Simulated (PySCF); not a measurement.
**NMR shielding calculation, with input and output: As₄H₆**

As₄H₆, computed with GIAO PBE0/pcSseg-1 NMR shielding, non-relativistic, gas phase (PySCF 2.14.0).

The geometry comes from this level: GFN2-xTB. Figures and captions count atoms from 1; the log counts them from 0 in places.

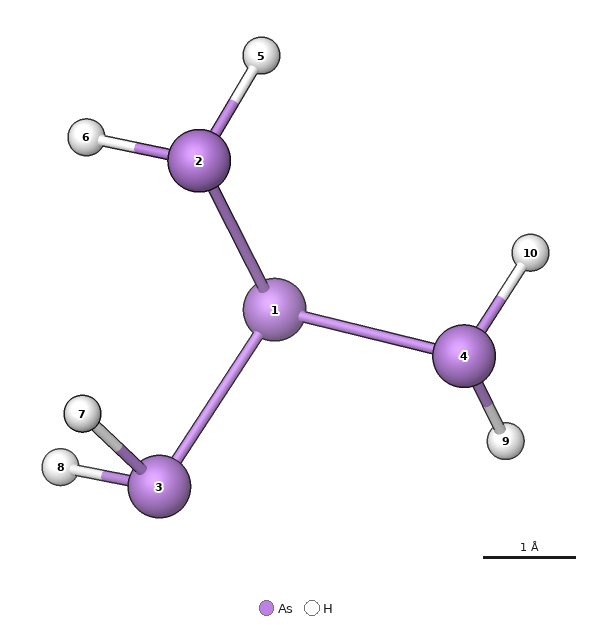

Fig. 1: The structure (ball-and-stick view, seen on its broad side; atoms are numbered from 1 in the order of the input). Bond lengths as drawn: As–As 2.43 to 2.46 Å and As–H 1.52 Å.

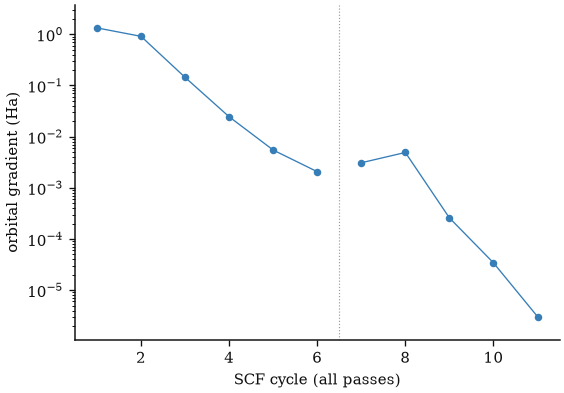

Fig. 2: Convergence of the self-consistent field: orbital gradient against the SCF cycle. The dotted line marks the change from a coarse to the final integration grid. The first 6 cycles use a coarse grid, the final grid takes over at cycle 7, and the field converges after 11 cycles in all.

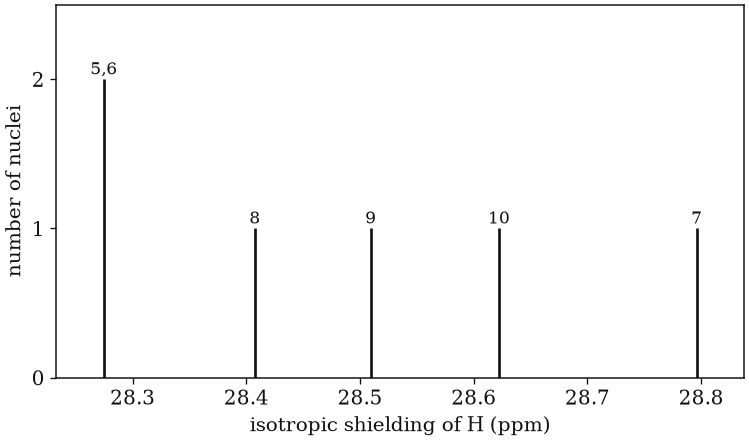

Fig. 3: Isotropic shieldings of the hydrogen nuclei in this fixed geometry, labelled by atom number; shielding grows to the right, so chemical shift grows to the left. The least shielded is H5 (28.3 ppm), the most shielded H7 (28.8 ppm).

The input and output of the run follow.

### Input file
```
{"job": {"kind": "nmr", "xc": "PBE0", "basis": "pcSseg-1"}, "charge": 0, "multiplicity": 1}
As     0.270322    -0.103884    -0.691311
As    -0.277788     1.799543     0.720023
As    -1.709658    -1.465999    -0.185217
As     1.765004    -1.198724     0.890328
H      0.881929     2.619839     0.188976
H     -1.152970     2.398787    -0.364036
H     -2.420918    -0.379314     0.601678
H     -2.417650    -0.969934    -1.433053
H      2.103902    -2.290011    -0.108794
H      2.957827    -0.410303     0.381406
```

The first line tells a small driver script what to run in PySCF; the rest is the geometry in Å.

Launch command:
```bash
OMP_NUM_THREADS=1 python <driver script> task.json out
```

### Output
```
coarse grid: 44160 points
cycle   1  E = -8945.0442494455  dE = -3.243e+00  |g| = 1.331e+00  |ddm| = 3.330e+00
cycle   2  E = -8945.0575105200  dE = -1.326e-02  |g| = 9.110e-01  |ddm| = 6.789e-01
cycle   3  E = -8945.0999064231  dE = -4.240e-02  |g| = 1.437e-01  |ddm| = 5.207e-01
cycle   4  E = -8945.1014234426  dE = -1.517e-03  |g| = 2.443e-02  |ddm| = 1.498e-01
cycle   5  E = -8945.1016184487  dE = -1.950e-04  |g| = 5.467e-03  |ddm| = 4.334e-02
cycle   6  E = -8945.1016257743  dE = -7.326e-06  |g| = 2.064e-03  |ddm| = 8.911e-03
final grid: 84528 points
cycle   7  E = -8945.1016385214  dE =  1.095e-06  |g| = 3.083e-03  |ddm| = 5.802e-03
cycle   8  E = -8945.1016352133  dE =  3.308e-06  |g| = 4.901e-03  |ddm| = 9.194e-03
cycle   9  E = -8945.1016405114  dE = -5.298e-06  |g| = 2.584e-04  |ddm| = 5.910e-03
cycle  10  E = -8945.1016405351  dE = -2.379e-08  |g| = 3.420e-05  |ddm| = 4.111e-04
cycle  11  E = -8945.1016405353  dE = -1.601e-10  |g| = 3.045e-06  |ddm| = 2.849e-05
converged SCF energy = -8945.1016405353

GIAO shielding tensors (ppm)
atom      isotropic    diamagn.    paramagn.     s11        s22        s33       span
  0 As    1523.470    2873.064   -1349.594   1409.547   1536.878   1623.986    214.439
  1 As    1730.027    2875.177   -1145.150   1524.087   1728.877   1937.116    413.029
  2 As    1733.779    2874.825   -1141.046   1496.183   1721.295   1983.858    487.675
  3 As    1764.879    2874.450   -1109.571   1580.378   1780.088   1934.173    353.795
  4 H       28.255      28.795      -0.540     19.205     23.985     41.573     22.368
  5 H       28.295      28.927      -0.632     20.389     24.486     40.009     19.621
  6 H       28.796      28.479       0.317     20.087     27.451     38.850     18.763
  7 H       28.407      28.606      -0.198     20.524     23.918     40.780     20.256
  8 H       28.509      28.370       0.140     20.314     24.329     40.885     20.571
  9 H       28.622      28.561       0.061     20.221     24.484     41.162     20.941
```

### Summary

- outcome: converged
- total energy: −8945.101641 hartree
- HOMO: −6.45 eV
- LUMO: −0.90 eV
- dipole moment: 0.73 D
- isotropic shielding, As: 1523.5 to 1764.9 ppm
- isotropic shielding, H: 28.3 to 28.8 ppm
- hardware: 1 CPU thread, shared host
- wall time: 90 s
- peak memory: 0.86 GiB

### Notes

Spin–orbit coupling is left out, which matters for the heavy atoms.

Hardware used: one thread of Intel Xeon at 2.5 GHz. The machine was shared with other jobs.
